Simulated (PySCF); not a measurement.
# C2H7GeNSi: runs on many settings

Which settings matter for C2H7GeNSi (`N[SiH2]C#[C][GeH3]`)?

Computed with PySCF 2.14.0, with density-fitted response routines of our own, on a single molecule in the gas phase. Atoms are numbered from 0 throughout.

### Step 1. Starting geometry

12 atoms, charge 0, multiplicity 1; geometry from: GFN2-xTB.

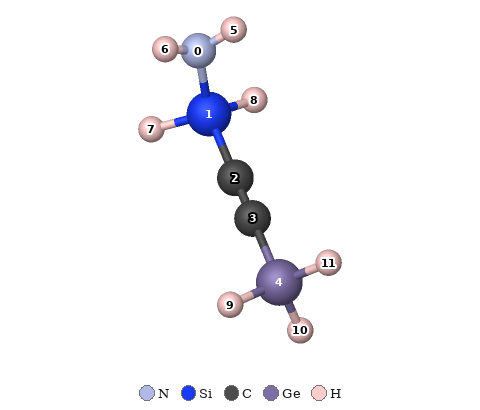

The starting geometry (nitrogen light blue, silicon blue, carbon dark grey, germanium purple, hydrogen pink), atoms numbered; sticks join atoms by distance.

### Step 2. NMR shieldings: HCTH407/cc-pVDZ

Job settings and geometry (Å):

```
{"job": {"kind": "nmr", "xc": "HCTH407", "basis": "cc-pVDZ", "pop": true, "scf": {"guess": "atom"}, "grid": 4}, "charge": 0, "multiplicity": 1}
N     -2.618323     1.245160     0.259665
Si    -1.967651    -0.324860    -0.028017
C     -0.105522    -0.399085    -0.031587
C      1.106276    -0.412733    -0.027533
Ge     2.996227    -0.455278    -0.024810
H     -2.507077     1.956981    -0.444191
H     -2.515636     1.655095     1.173931
H     -2.445849    -1.160729     1.073399
H     -2.430682    -0.708530    -1.361563
H      3.497376    -0.307479     1.373544
H      3.470376    -1.754449    -0.584596
H      3.521683     0.665222    -0.860139
```

With the program's defaults for keys left out, this is: GIAO HCTH407/cc-pVDZ NMR shielding, non-relativistic, gas phase.

Run with:

```
> OMP_NUM_THREADS=1 python probes_run.py task.json out
```

This one command runs all jobs of the session in turn.

The log of the run:

```text
final grid: 254152 points
cycle   1  E = -2502.3077734290  dE =  1.101e+00  |g| = 1.264e+00  |ddm| = 8.631e+00
cycle   2  E = -2501.1343458122  dE =  1.173e+00  |g| = 2.276e+00  |ddm| = 6.783e+00
cycle   3  E = -2502.7050926762  dE = -1.571e+00  |g| = 2.530e-01  |ddm| = 4.924e+00
cycle   4  E = -2502.6946777902  dE =  1.041e-02  |g| = 3.519e-01  |ddm| = 9.787e-01
cycle   5  E = -2502.7243921265  dE = -2.971e-02  |g| = 1.233e-01  |ddm| = 5.428e-01
cycle   6  E = -2502.7280301505  dE = -3.638e-03  |g| = 3.983e-02  |ddm| = 2.123e-01
cycle   7  E = -2502.7285192041  dE = -4.891e-04  |g| = 5.551e-03  |ddm| = 7.983e-02
cycle   8  E = -2502.7285275684  dE = -8.364e-06  |g| = 8.203e-04  |ddm| = 1.299e-02
cycle   9  E = -2502.7285277692  dE = -2.008e-07  |g| = 2.291e-04  |ddm| = 2.475e-03
cycle  10  E = -2502.7285277886  dE = -1.941e-08  |g| = 2.673e-05  |ddm| = 6.626e-04
cycle  11  E = -2502.7285277888  dE = -2.474e-10  |g| = 6.569e-06  |ddm| = 8.900e-05
converged SCF energy = -2502.7285277888

GIAO shielding tensors (ppm)
atom      isotropic    diamagn.    paramagn.     s11        s22        s33       span
  0 N      259.929     308.534     -48.605    240.766    262.813    276.209     35.443
  1 Si     470.653     884.351    -413.698    440.046    456.390    515.523     75.477
  2 C       87.000     262.006    -175.006     -6.306      0.870    266.435    272.741
  3 C       99.833     253.470    -153.636     18.510     23.767    257.223    238.713
  4 Ge    1761.844    2757.992    -996.148   1729.960   1732.378   1823.195     93.234
  5 H       31.733      31.310       0.424     25.215     28.077     41.908     16.692
  6 H       31.739      31.218       0.522     25.214     28.094     41.910     16.696
  7 H       27.040      30.261      -3.221     22.981     26.136     32.004      9.023
  8 H       27.041      30.368      -3.327     22.980     26.140     32.004      9.024
  9 H       27.797      30.073      -2.276     20.983     22.929     39.478     18.495
 10 H       27.801      29.567      -1.766     20.988     22.877     39.539     18.551
 11 H       27.794      30.305      -2.511     20.979     22.959     39.443     18.464
```

Wall time 31 s (1 thread of Arm Neoverse V2, shared host); peak memory 0.62 GiB.

The references, computed at this level on geometries of the same kind, shield at (ppm): 1H TMS 31.70, 13C TMS 195.4, 29Si TMS 405.3, 15N NH3 272.6. Their shielding less the atom's gives the shift. The references are single molecules in the gas phase, so shifts against H2O, NH3, PH3, H3PO4 or CFCl3 are not on the usual liquid scales and can be off by tens of ppm. Atoms listed in one row are averaged.

| atoms | environment | σ (ppm) | δ (ppm) |
| --- | --- | --- | --- |
| C2 | alkyne carbon | 87.0 | 108.4 |
| C3 | alkyne carbon | 99.8 | 95.6 |
| H7, H8 | hydrogen on a silicon bonded to C, N | 27.04 | 4.66 |
| H9, H10, H11 | hydrogen on a germanium bonded to C | 27.80 | 3.90 |
| H5, H6 | hydrogen on a nitrogen bonded to Si | 31.74 | -0.04 |
| N0 | nitrogen bonded to Si, 2 H | 259.9 | 12.6 |
| Si1 | silicon bonded to C, N, 2 H | 470.7 | -65.3 |
| Ge4 | germanium bonded to C, 3 H | 1762 | – |

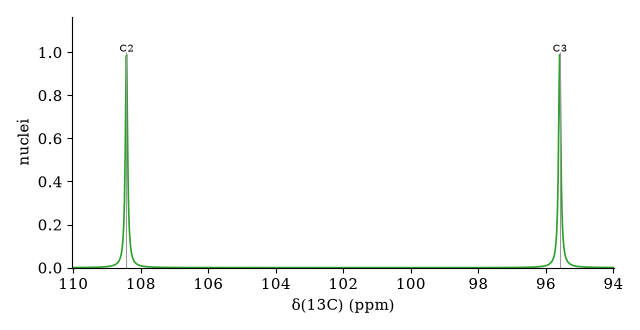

13C lines at the computed shifts, without couplings. Lines are broadened to a width of 0.08 ppm (Lorentzian).

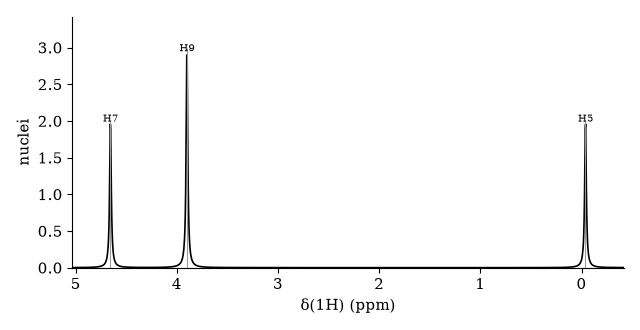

1H lines at the computed shifts, without couplings. Lines are broadened to a width of 0.02 ppm (Lorentzian).

Charges from the same density, by scheme (e):

| atoms | Mulliken | IAO | Hirshfeld | ESP fit |
| --- | --- | --- | --- | --- |
| N0 | -0.21 | -0.81 | -0.28 | -0.90 |
| Si1 | 0.34 | 0.87 | 0.37 | 0.60 |
| C2 | -0.05 | -0.33 | -0.16 | -0.30 |
| C3 | -0.12 | -0.27 | -0.15 | -0.09 |
| Ge4 | 0.18 | 0.50 | 0.32 | 0.26 |

Hirshfeld charges:

| atom | value (e) |
| --- | --- |
| N0 | -0.28 |
| Si1 | 0.37 |
| C2 | -0.16 |
| C3 | -0.15 |
| Ge4 | 0.32 |
| H5 | 0.11 |
| H6 | 0.11 |
| H7 | -0.07 |
| H8 | -0.07 |
| H9 | -0.06 |
| H10 | -0.06 |
| H11 | -0.06 |

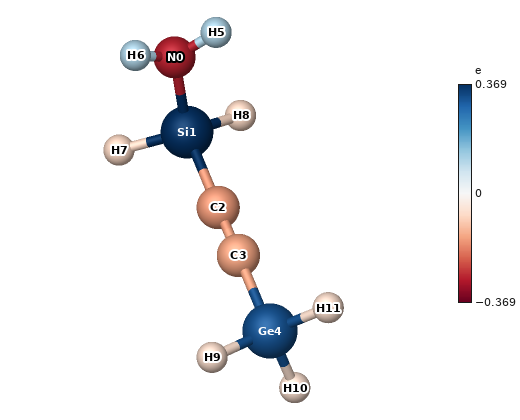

Hirshfeld charges, as colours on the atoms.

Mayer bond orders: N0–Si1 1.26, Si1–C2 1.01, C2–C3 2.25, C3–Ge4 1.10.

The fields below are evaluated on a grid from the run's orbitals.

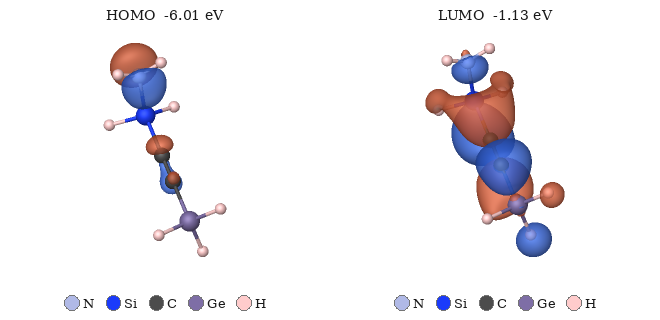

Frontier orbitals at HCTH407/cc-pVDZ; each surface holds 70 % of the orbital's density, blue and red mark the sign.

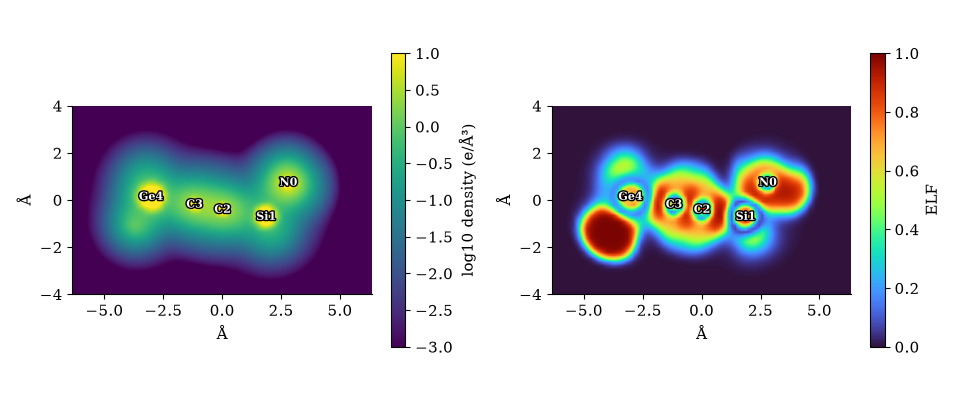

Density (left) and ELF (right) in a plane through or near 5 of the atoms.

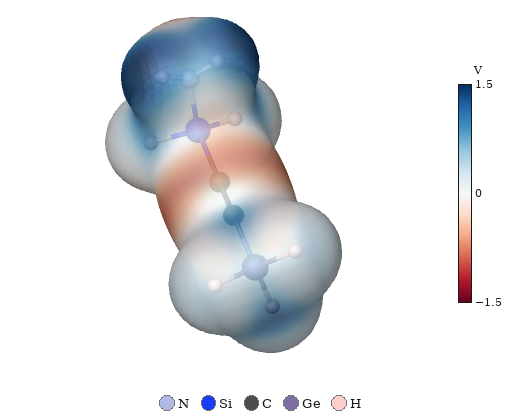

The potential that a unit positive charge feels on the 0.002 e/bohr³ surface, from -1.00 V near N0 to 1.50 V near H6.

### Step 3. TDDFT and polarisability: PBE0/6-31G*

Same as in step 2 but for these lines:

```diff
@@ -1,2 +1,2 @@
-{"job": {"kind": "nmr", "xc": "HCTH407", "basis": "cc-pVDZ", "pop": true, "scf": {"guess": "atom"}, "grid": 4}, "charge": 0, "multiplicity": 1}
+{"job": {"kind": "uv", "xc": "PBE0", "basis": "6-31G*", "nstates": 6, "ntriplets": 5, "tda": true, "scf": {"level_shift": 0.2}}, "charge": 0, "multiplicity": 1}
 N     -2.618323     1.245160     0.259665
```

Level: TDA PBE0/6-31G*, vertical, gas phase, core orbitals frozen in the response.

The log of the run:

```text
final grid: 95976 points
cycle   1  E = -2500.6982139525  dE = -2.258e-01  |g| = 5.583e-01  |ddm| = 3.352e+00
cycle   2  E = -2500.7328609380  dE = -3.465e-02  |g| = 4.624e-01  |ddm| = 8.610e-01
cycle   3  E = -2500.7644656091  dE = -3.160e-02  |g| = 7.019e-02  |ddm| = 3.485e-01
cycle   4  E = -2500.7659527228  dE = -1.487e-03  |g| = 1.704e-02  |ddm| = 9.041e-02
cycle   5  E = -2500.7660101088  dE = -5.739e-05  |g| = 6.111e-03  |ddm| = 2.365e-02
cycle   6  E = -2500.7660178146  dE = -7.706e-06  |g| = 2.209e-03  |ddm| = 8.235e-03
cycle   7  E = -2500.7660191376  dE = -1.323e-06  |g| = 4.247e-04  |ddm| = 2.421e-03
cycle   8  E = -2500.7660192293  dE = -9.169e-08  |g| = 9.860e-05  |ddm| = 8.543e-04
cycle   9  E = -2500.7660192396  dE = -1.030e-08  |g| = 5.574e-05  |ddm| = 2.991e-04
cycle  10  E = -2500.7660192417  dE = -2.103e-09  |g| = 2.521e-05  |ddm| = 1.166e-04
cycle  11  E = -2500.7660192421  dE = -4.657e-10  |g| = 9.264e-06  |ddm| = 4.924e-05
level shift removed, Fock matrix diagonalised once more
converged SCF energy = -2500.7660192421

Static polarisability (au): isotropic 72.862, principal 54.466 56.151 107.967

Singlet excitations
state   eV       nm        f      main configurations
  1   5.6817    218.2   0.00078   H-1->L 0.85
  2   5.8759    211.0   0.05442   H->L 0.71, H-1->L+1 0.23
  3   6.0096    206.3   0.00137   H->L+1 0.58, H-2->L+1 0.28, H-1->L 0.12
  4   6.2325    198.9   0.02681   H-2->L 0.59, H-1->L+1 0.20, H->L 0.18
  5   6.7482    183.7   0.00122   H-2->L+1 0.64, H->L+1 0.34
  6   7.7385    160.2   0.02313   H->L+2 0.67, H-2->L+2 0.17, H->L+3 0.09

Triplet excitations (Tamm-Dancoff, eV): 4.6380 5.0937 5.1111 5.7212 5.7504
```

Wall time 11 s (1 thread of Arm Neoverse V2, shared host); peak memory 0.55 GiB.

Frontier orbitals and where they lie:

| orbital | eV | atoms |
| --- | --- | --- |
| HOMO−3 | -9.88 | Si1 30 %, H8 18 %, H7 18 % |
| HOMO−2 | -7.93 | C2 37 %, C3 29 %, N0 18 % |
| HOMO−1 | -7.67 | C2 41 %, C3 41 % |
| HOMO | -7.27 | N0 67 %, C3 13 %, C2 13 % |
| LUMO | -0.14 | Si1 31 %, C3 24 %, C2 20 % |
| LUMO+1 | 0.29 | C2 30 %, C3 27 %, Ge4 17 % |
| LUMO+2 | 1.44 | Ge4 82 %, C3 13 % |

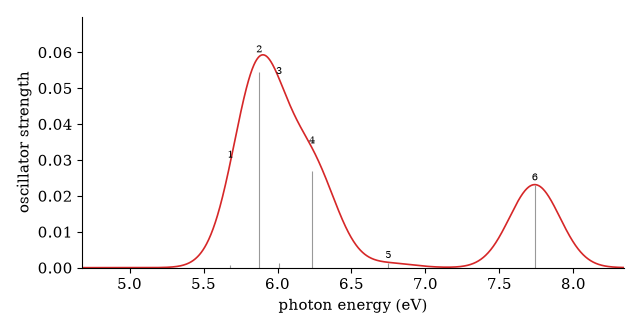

Absorption spectrum from the 6 singlet states computed; above the last one it falls off for lack of states. Lines are broadened to a width of 0.40 eV (Gaussian).

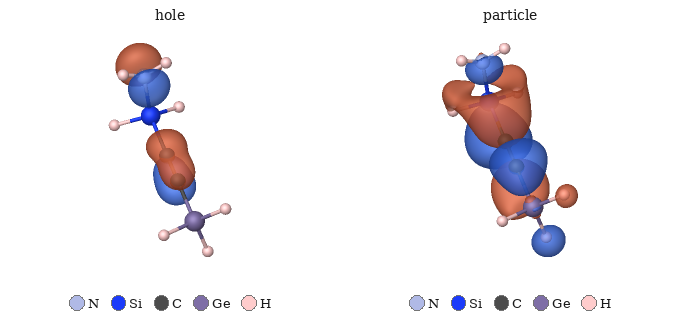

Leading natural transition orbitals of singlet state 2: the electron leaves the hole (left) for the particle orbital (right).

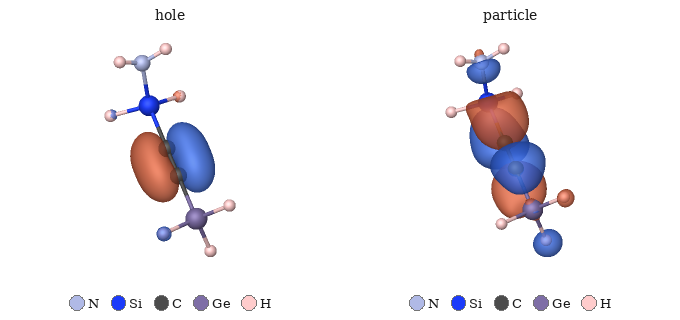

Leading natural transition orbitals of singlet state 1: the electron leaves the hole (left) for the particle orbital (right).

Further results of this job:

| property | computed |
| --- | --- |
| dipole moment (D) | 1.39 |
| polarisability (Å³) | 10.80 |
| HOMO–LUMO gap (eV) | 7.13 |
| −ε(HOMO) (eV) | 7.27 |

(Continued in part 2 of 2.)
